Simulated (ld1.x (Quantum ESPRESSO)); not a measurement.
# Changing the settings of an ultrasoft potential for Co

Aim: generate and test one potential in full, then change one design choice at a time and see what happens to hardness, ghosts and transferability.

Program: ld1.x (Quantum ESPRESSO) 7.5. Reference atom: PBE, scalar-relativistic, spherical and spin-unpolarised. All values are calculated.

1 further run of the same task is left out (it didn't finish).

## Step 1: Starting point

The settings as typed:

* element: cobalt (Co, Z = 27)
* type: ultrasoft
* frozen core: [Ne]
* valence charge: 17
* reference configuration: 3s2 3p6 3d7 4s2 4p0
* partial waves: 3s (bound): rcut 1.15, rcutus 1.30 bohr; 4s (bound): rcut 1.15, rcutus 1.30 bohr; 3p (bound): rcut 1.15, rcutus 1.25 bohr; 4p (bound, empty): rcut 1.15, rcutus 1.25 bohr; 3d (bound): rcut 1.30, rcutus 1.55 bohr; 3d channel at -0.1 Ry: rcut 1.30, rcutus 1.55 bohr
* local potential: all-electron potential smoothed inside 1.35 bohr (lloc = -1)
* core correction: Bessel-smoothed model core inside 0.70 bohr
* augmentation charge: PSQ, radius 0.90 bohr

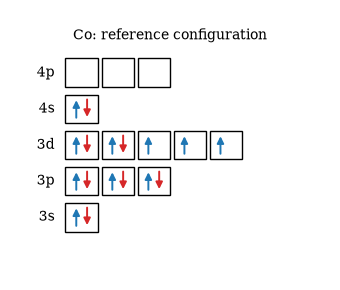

The outer shells as boxes. The arrows follow Hund's rule for the drawing; the calculation itself is spin-unpolarised.

The nodes and maxima of the atom's own shells, from an earlier all-electron run, set the scale for the radii.

All-electron outer shells of the reference configuration (PBE, scalar-relativistic, ld1.x):

```csv
shell,level (eV),outermost node (bohr),outermost maximum (bohr)
2s,-899.00,0.08,0.21
2p,-769.94,–,0.17
3s,-102.40,0.31,0.66
3p,-65.64,0.28,0.68
3d,-8.20,–,0.66
4s,-5.47,0.96,2.32
4p,-1.28,1.05,3.25
```

## Step 2: The first potential

Co.in reads:

```
 &input
   title='Co', zed=27., rel=1, dft='PBE', iswitch=3,
   config='[Ar] 3d7 4s2 4p0',
   nld=3, rlderiv=1.70, eminld=-10.0, emaxld=5.0, deld=0.04
 /
 &inputp
   pseudotype=3, tm=.true., lloc=-1, rcloc=1.35,
   nlcc=.true., new_core_ps=.true., rcore=0.70,
   which_augfun='PSQ', rmatch_augfun=0.90,
   file_pseudopw='Co.UPF', file_wfcaegen='ae.wfc', file_wfcncgen='nc.wfc', file_beta='beta', file_chi='chi', file_wfcusgen='us.wfc'
 /
6
3S  1  0   2.00   0.00  1.15  1.30  0.0
4S  2  0   2.00   0.00  1.15  1.30  0.0
3P  2  1   6.00   0.00  1.15  1.25  0.0
4P  3  1   0.00   0.00  1.15  1.25  0.0
3D  3  2   7.00   0.00  1.30  1.55  0.0
3D  3  2   0.00  -0.10  1.30  1.55  0.0
 &test
   configts(1)='3s2 3p6 3d7 4s2 4p0'
 /
```

Started as:

```
ld1.x < Co.in > Co.out
```

What the program wrote to Co.out (without the banner and most projector matrices):

```text
     Program LD1 v.7.5
     --------------------------- All-electron run ----------------------------

     Co
     scalar relativistic calculation

     atomic number is 27.00
     dft =PBE   lsd =0 sic =0 latt =0  beta=0.20 tr2=1.0E-14
     Exchange-correlation= PBE
                           (   1   4   3   4   0   0   0)
     mesh =1193 r(mesh) =  99.89935 a.u. xmin = -7.00 dx = 0.01250
     1 Ry =  13.60569312 eV, c = 137.03599908

     n l     nl                  e(Ry)          e(Ha)          e(eV)
     1 0     1S 1( 2.00)      -558.0826      -279.0413     -7593.1006
     2 0     2S 1( 2.00)       -66.0755       -33.0378      -899.0036
     2 1     2P 1( 6.00)       -56.5897       -28.2948      -769.9416
     3 0     3S 1( 2.00)        -7.5266        -3.7633      -102.4044
     3 1     3P 1( 6.00)        -4.8242        -2.4121       -65.6364
     3 2     3D 1( 7.00)        -0.6030        -0.3015        -8.2040
     4 0     4S 1( 2.00)        -0.4020        -0.2010        -5.4697
     4 1     4P 1( 0.00)        -0.0938        -0.0469        -1.2766

     final scf error:  8.6E-15 reached in  32 iterations

     Etot =   -2786.294851 Ry,   -1393.147426 Ha,  -37909.472698 eV

     Ekin =    2822.267919 Ry,    1411.133959 Ha,   38398.911213 eV
     Encl =   -6674.713191 Ry,   -3337.356595 Ha,  -90814.099355 eV
     Eh   =    1184.776043 Ry,     592.388022 Ha,   16119.699266 eV
     Exc  =    -118.625623 Ry,     -59.312811 Ha,   -1613.983821 eV

     normalization and overlap integrals

     s(1S/1S) =  1.000000  <r> =   0.0562  <r2> =    0.0042  r(max) =   0.0366
     s(2S/2S) =  1.000000  <r> =   0.2555  <r2> =    0.0770  r(max) =   0.2131
     s(2P/2P) =  1.000000  <r> =   0.2250  <r2> =    0.0622  r(max) =   0.1723
     s(3S/3S) =  1.000000  <r> =   0.7736  <r2> =    0.6913  r(max) =   0.6648
     s(3P/3P) =  1.000000  <r> =   0.8160  <r2> =    0.7864  r(max) =   0.6816
     s(3D/3D) =  1.000000  <r> =   1.0711  <r2> =    1.5569  r(max) =   0.6648
     s(4S/4S) =  1.000000  <r> =   2.8937  <r2> =    9.7888  r(max) =   2.3202
     s(4P/4P) =  1.000000  <r> =   4.4224  <r2> =   23.7598  r(max) =   3.2517

     ------------------------ End of All-electron run ------------------------

     --------------------- Generating US pseudopotential ---------------------

      Generating local potential from pseudized AE potential:
      Matching radius rcloc =   1.3500

      Local pseudo, rcloc= 1.355 Estimated cut-off energy=    13.54 Ry

      Computing core charge for nlcc:

       r > 0.71 : true rho core
      Core charge pseudized with two Bessel functions
      Integrated core pseudo-charge :   0.77
      Wfc-us  3S rcutus= 1.289  Estimated cut-off energy=    32.60 Ry
      Wfc-us  4S rcutus= 1.289  Estimated cut-off energy=    66.55 Ry
      Wfc-us  3P rcutus= 1.258  Estimated cut-off energy=    52.71 Ry
      Wfc-us  4P rcutus= 1.258  Estimated cut-off energy=    96.13 Ry
      Wfc-us  3D rcutus= 1.536  Estimated cut-off energy=    49.34 Ry
      Wfc-us  3D rcutus= 1.536  Estimated cut-off energy=    55.18 Ry

     Q pseudized with Bessel functions
     Expected ecutrho=     464.0475 due to l1=  2   l2=  2

     ------------------- End of pseudopotential generation -------------------

     [... the all-electron block is printed once more ...]


     Computing logarithmic derivative in   1.70819
     Computing logarithmic derivative in   1.70819
     Computing the partial wave expansion
     R is outside the sphere for l=    0 j= 0.00
     R is outside the sphere for l=    0 j= 0.00
     R is outside the sphere for l=    1 j= 0.00
     R is outside the sphere for l=    1 j= 0.00
     R is outside the sphere for l=    2 j= 0.00
     R is outside the sphere for l=    2 j= 0.00

     ---------------------- Testing the pseudopotential ----------------------

     Co
     scalar relativistic calculation

     atomic number is 27.00   valence charge is 17.00
     dft =PBE   lsd =0 sic =0 latt =0  beta=0.20 tr2=1.0E-14
     mesh =1193 r(mesh) =  99.89935 xmin = -7.00 dx = 0.01250

     n l     nl             e AE (Ry)        e PS (Ry)    De AE-PS (Ry)
     1 0     3S   1( 2.00)       -7.52658       -7.52653       -0.00006
     2 1     3P   1( 6.00)       -4.82419       -4.82415       -0.00004
     3 2     3D   1( 7.00)       -0.60298       -0.60295       -0.00003
     2 0     4S   1( 2.00)       -0.40202       -0.40201       -0.00001
     3 1     4P   1( 0.00)       -0.09383       -0.09382       -0.00001

     eps = 1.4E-15  iter =  6

     Etot =   -2786.294851 Ry,   -1393.147426 Ha,  -37909.472698 eV
     Etotps =  -292.916874 Ry,    -146.458437 Ha,   -3985.337103 eV

     Ekin =      77.074854 Ry,      38.537427 Ha,    1048.656811 eV
     Encl =    -603.908446 Ry,    -301.954223 Ha,   -8216.592986 eV
     Ehrt =     250.770187 Ry,     125.385094 Ha,    3411.902209 eV
     Ecxc =     -31.824725 Ry,     -15.912362 Ha,    -432.997436 eV
     (Ecc =      -1.430292 Ry,      -0.715146 Ha,     -19.460115 eV)
     Epseu=      14.971255 Ry,       7.485627 Ha,     203.694298 eV

     ---------------------- End of pseudopotential test ----------------------
```

Run time: 1.4 s. Hardware: 1 thread, shared host. This counts the later configuration tests of the new file too.

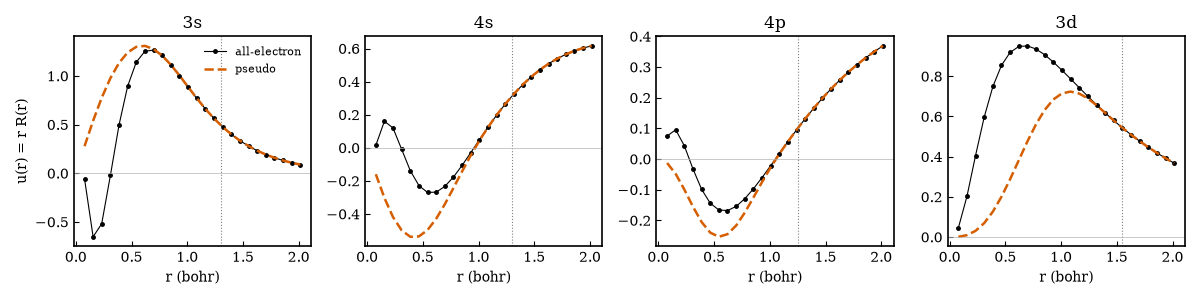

Bound waves of the atom and their pseudo partners (3s, 4s, 4p, 3d), with the matching radii dotted. The curves join 26 sampled radii, too few to resolve the innermost nodes.

## Step 3: Testing the new file in other configurations

Co.test.in reads:

```
 &input
   title='Co', zed=27., rel=1, dft='PBE', iswitch=2,
   config='[Ar] 3d7 4s2 4p0'
 /
 &test
   file_pseudo='Co.UPF', nconf=8,
   configts(1)='3s2 3p6 3d7 4s2 4p0',
   configts(2)='3s2 3p6 3d7 4s1 4p0',
   configts(3)='3s2 3p6 3d7 4s0 4p0',
   configts(4)='3s2 3p6 3d6 4s0 4p0',
   configts(5)='3s2 3p6 3d6 4s2 4p0',
   configts(6)='3s2 3p5 3d7 4s2 4p0',
   configts(7)='3s2 3p6 3d6 4s2 4p1',
   configts(8)='3s2 3p6 3d7 4s1 4p1'
 /
```

Started as:

```
ld1.x < Co.test.in > Co.test.out
```

Co.test.out, the pseudopotential blocks:

```text
     ---------------------- Testing the pseudopotential ----------------------

     Co
     scalar relativistic calculation

     atomic number is 27.00   valence charge is 17.00
     dft =PBE   lsd =0 sic =0 latt =0  beta=0.20 tr2=1.0E-14
     mesh =1193 r(mesh) =  99.89935 xmin = -7.00 dx = 0.01250

     n l     nl             e AE (Ry)        e PS (Ry)    De AE-PS (Ry)
     1 0     3S   1( 2.00)       -7.52658       -7.52653       -0.00006
     2 1     3P   1( 6.00)       -4.82419       -4.82415       -0.00004
     3 2     3D   1( 7.00)       -0.60298       -0.60295       -0.00003
     2 0     4S   1( 2.00)       -0.40202       -0.40201       -0.00001
     3 1     4P   1( 0.00)       -0.09383       -0.09382       -0.00001

     eps = 1.3E-15  iter =  6

     Etot =   -2786.294851 Ry,   -1393.147426 Ha,  -37909.472698 eV
     Etotps =  -292.916874 Ry,    -146.458437 Ha,   -3985.337103 eV

     Ekin =      77.074854 Ry,      38.537427 Ha,    1048.656811 eV
     Encl =    -603.908446 Ry,    -301.954223 Ha,   -8216.592986 eV
     Ehrt =     250.770187 Ry,     125.385094 Ha,    3411.902209 eV
     Ecxc =     -31.824725 Ry,     -15.912362 Ha,    -432.997436 eV
     (Ecc =      -1.430292 Ry,      -0.715146 Ha,     -19.460115 eV)
     Epseu=      14.971255 Ry,       7.485627 Ha,     203.694298 eV

     ---------------------- End of pseudopotential test ----------------------

     ---------------------- Testing the pseudopotential ----------------------

     Co
     [...]
     n l     nl             e AE (Ry)        e PS (Ry)    De AE-PS (Ry)
     1 0     3S   1( 2.00)       -8.17488       -8.17464       -0.00024
     2 1     3P   1( 6.00)       -5.47350       -5.47318       -0.00032
     3 2     3D   1( 7.00)       -1.24646       -1.24656        0.00010
     2 0     4S   1( 1.00)       -0.93803       -0.93797       -0.00006
     3 1     4P   1( 0.00)       -0.54886       -0.54883       -0.00004

     eps = 3.2E-15  iter =  9

     Etot =   -2785.631149 Ry,   -1392.815574 Ha,  -37900.442564 eV
     Etotps =  -292.253139 Ry,    -146.126569 Ha,   -3976.306521 eV
     dEtot_ae =       0.663703 Ry
     dEtot_ps =       0.663736 Ry,   Delta E=      -0.000033 Ry

     [...]
     ---------------------- End of pseudopotential test ----------------------

     ---------------------- Testing the pseudopotential ----------------------

     Co
     [...]
     n l     nl             e AE (Ry)        e PS (Ry)    De AE-PS (Ry)
     1 0     3S   1( 2.00)       -8.92863       -8.92835       -0.00028
     2 1     3P   1( 6.00)       -6.22769       -6.22688       -0.00081
     3 2     3D   1( 7.00)       -1.98916       -1.98949        0.00033
     2 0     4S   1( 0.00)       -1.53869       -1.53853       -0.00016
     3 1     4P   1( 0.00)       -1.07841       -1.07828       -0.00013

     eps = 1.6E-16  iter =  9

     Etot =   -2784.397424 Ry,   -1392.198712 Ha,  -37883.656885 eV
     Etotps =  -291.019411 Ry,    -145.509705 Ha,   -3959.520798 eV
     dEtot_ae =       1.897427 Ry
     dEtot_ps =       1.897463 Ry,   Delta E=      -0.000036 Ry

     [...]
     ---------------------- End of pseudopotential test ----------------------

     ---------------------- Testing the pseudopotential ----------------------

     Co
     [...]
     n l     nl             e AE (Ry)        e PS (Ry)    De AE-PS (Ry)
     1 0     3S   1( 2.00)      -10.34477      -10.34861        0.00384
     2 1     3P   1( 6.00)       -7.62638       -7.62610       -0.00028
     3 2     3D   1( 6.00)       -3.31966       -3.32004        0.00037
     2 0     4S   1( 0.00)       -2.38146       -2.38181        0.00036
     3 1     4P   1( 0.00)       -1.82341       -1.82372        0.00030

     eps = 3.4E-17  iter =  9

     Etot =   -2781.761040 Ry,   -1390.880520 Ha,  -37847.787048 eV
     Etotps =  -288.382532 Ry,    -144.191266 Ha,   -3923.644233 eV
     dEtot_ae =       4.533812 Ry
     dEtot_ps =       4.534342 Ry,   Delta E=      -0.000531 Ry

     [...]
     ---------------------- End of pseudopotential test ----------------------

     ---------------------- Testing the pseudopotential ----------------------

     Co
     [...]
     n l     nl             e AE (Ry)        e PS (Ry)    De AE-PS (Ry)
     1 0     3S   1( 2.00)       -8.67294       -8.67501        0.00207
     2 1     3P   1( 6.00)       -5.95660       -5.95708        0.00048
     3 2     3D   1( 6.00)       -1.67487       -1.67412       -0.00076
     2 0     4S   1( 2.00)       -1.06776       -1.06794        0.00018
     3 1     4P   1( 0.00)       -0.63474       -0.63484        0.00010

     eps = 4.7E-15  iter = 10

     Etot =   -2785.179005 Ry,   -1392.589502 Ha,  -37894.290832 eV
     Etotps =  -291.801309 Ry,    -145.900655 Ha,   -3970.159065 eV
     dEtot_ae =       1.115847 Ry
     dEtot_ps =       1.115565 Ry,   Delta E=       0.000281 Ry

     [...]
     ---------------------- End of pseudopotential test ----------------------

     ---------------------- Testing the pseudopotential ----------------------

     Co
     [...]
     n l     nl             e AE (Ry)        e PS (Ry)    De AE-PS (Ry)
     1 0     3S   1( 2.00)       -8.74905       -8.74314       -0.00592  !
     2 1     3P   1( 5.00)       -6.03170       -6.03071       -0.00098
     3 2     3D   1( 7.00)       -1.73413       -1.73461        0.00048
     2 0     4S   1( 2.00)       -1.07563       -1.07523       -0.00040
     3 1     4P   1( 0.00)       -0.63820       -0.63817       -0.00003

     eps = 8.3E-15  iter =  9

     Etot =   -2780.891001 Ry,   -1390.445501 Ha,  -37835.949570 eV
     Etotps =  -287.511696 Ry,    -143.755848 Ha,   -3911.795911 eV
     dEtot_ae =       5.403850 Ry
     dEtot_ps =       5.405178 Ry,   Delta E=      -0.001328 Ry

     [...]
     ---------------------- End of pseudopotential test ----------------------

     ---------------------- Testing the pseudopotential ----------------------

     Co
     [...]
     n l     nl             e AE (Ry)        e PS (Ry)    De AE-PS (Ry)
     1 0     3S   1( 2.00)       -8.11163       -8.11380        0.00217
     2 1     3P   1( 6.00)       -5.39507       -5.39544        0.00037
     3 2     3D   1( 6.00)       -1.11526       -1.11435       -0.00091
     2 0     4S   1( 2.00)       -0.57203       -0.57214        0.00011
     3 1     4P   1( 1.00)       -0.19286       -0.19287        0.00001

     eps = 3.3E-15  iter = 16

     Etot =   -2785.584838 Ry,   -1392.792419 Ha,  -37899.812478 eV
     Etotps =  -292.207234 Ry,    -146.103617 Ha,   -3975.681958 eV
     dEtot_ae =       0.710013 Ry
     dEtot_ps =       0.709640 Ry,   Delta E=       0.000373 Ry

     [...]
     ---------------------- End of pseudopotential test ----------------------

     ---------------------- Testing the pseudopotential ----------------------

     Co
     [...]
     n l     nl             e AE (Ry)        e PS (Ry)    De AE-PS (Ry)
     1 0     3S   1( 2.00)       -7.66333       -7.66339        0.00006
     2 1     3P   1( 6.00)       -4.96132       -4.96105       -0.00027
     3 2     3D   1( 7.00)       -0.73593       -0.73599        0.00006
     2 0     4S   1( 1.00)       -0.48673       -0.48671       -0.00002
     3 1     4P   1( 1.00)       -0.15575       -0.15574       -0.00001

     eps = 9.5E-15  iter = 12

     Etot =   -2785.975082 Ry,   -1392.987541 Ha,  -37905.122020 eV
     Etotps =  -292.597082 Ry,    -146.298541 Ha,   -3980.986110 eV
     dEtot_ae =       0.319769 Ry
     dEtot_ps =       0.319792 Ry,   Delta E=      -0.000023 Ry

     [...]
     ---------------------- End of pseudopotential test ----------------------
```

The tests as a table, with energies relative to 3s2 3p6 3d7 4s2 4p0.

```tsv
valence configuration	charge	ΔE all-electron (eV)	error AE − PS (meV)
3s2 3p6 3d7 4s1 4p0	+1	9.030	-0.4
3s2 3p6 3d7 4s0 4p0	+2	25.816	-0.5
3s2 3p6 3d6 4s0 4p0	+3	61.686	-7.2
3s2 3p6 3d6 4s2 4p0	+1	15.182	+3.8
3s2 3p5 3d7 4s2 4p0	+1	73.523	-18
3s2 3p6 3d6 4s2 4p1	0	9.660	+5.1
3s2 3p6 3d7 4s1 4p1	0	4.351	-0.3
```

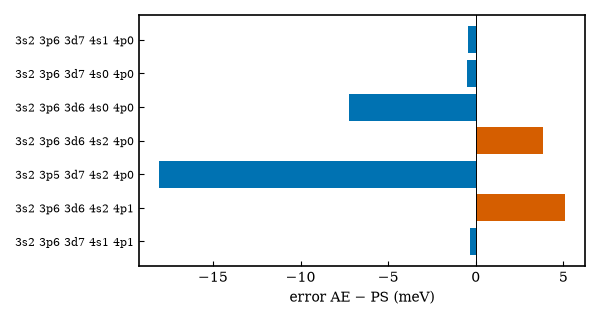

Error of the potential in each test configuration.

## Step 4: Logarithmic derivatives

Taken from the files of the generation run. The phase is arctan(r·u′/u) with u = r·R, unwrapped, with energies in Ry. A pole is an energy at which the radial function vanishes at the test radius. The pseudo phase is shifted by a multiple of π to meet the all-electron one at the reference energy. Levels narrower than the energy grid can be missing from the poles. Left out: s, where the overlap operator is not positive , so their phases aren't trusted. The last column is the largest difference on the grid between −1 and +1 Ry.

| channel | radius (bohr) | reference (Ry) | poles AE | poles PS | window around the reference with phases within 0.05 rad (Ry) | largest difference near zero (rad) |
| --- | --- | --- | --- | --- | --- | --- |
| p | 1.71 | -0.09 | -4.52 | -4.52 | the whole range | 0.000 |
| d | 1.71 | -0.60 | 0.10 | 0.09 | the whole range | 0.000 |

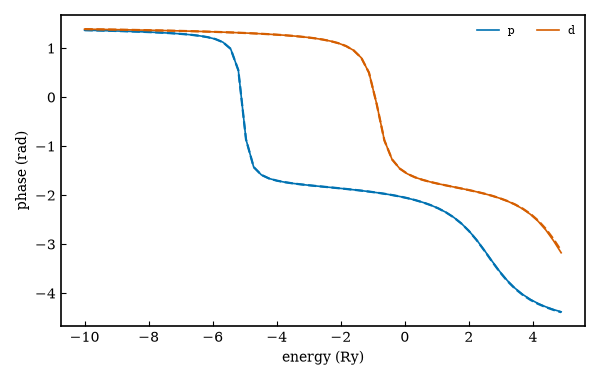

All-electron (solid) and pseudo (dashed) phases against energy.

## Step 5: Plane-wave convergence, by spherical Bessel functions

This step uses the generator's waves and projectors in a separate script. Basis: spherical Bessel functions vanishing at 20 bohr, q² up to the cutoff; potential fixed at the reference.

No cutoffs are read. The overlap operator is not positive in s (lowest eigenvalue -0.069), so the test is not defined there. The ghost test is not conclusive.

(Continued in part 2 of 2.)
